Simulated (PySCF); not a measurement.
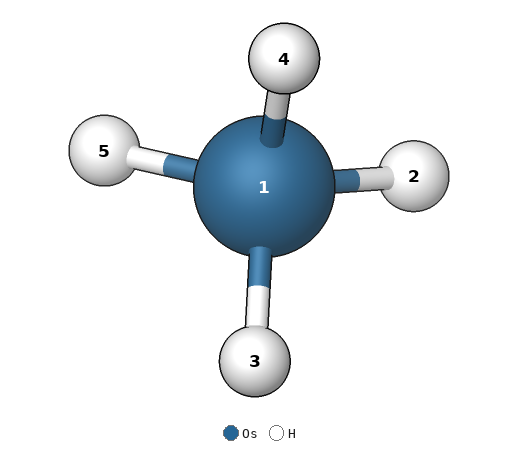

Numbered structure. Charge 0, singlet. The computed structure is the end point of a PBE0/def2-TZVP with core potentials optimisation. Other spin states may lie lower.

**What is the geometry at Os1?**

Os1 has 4 neighbours (H2 at 1.58, H3 at 1.58, H4 at 1.58, H5 at 1.58 Å); the arrangement is tetrahedral.

The calculation behind this (5 atoms in its input) took 5.1 s of wall time on 4 threads (processor not recorded).
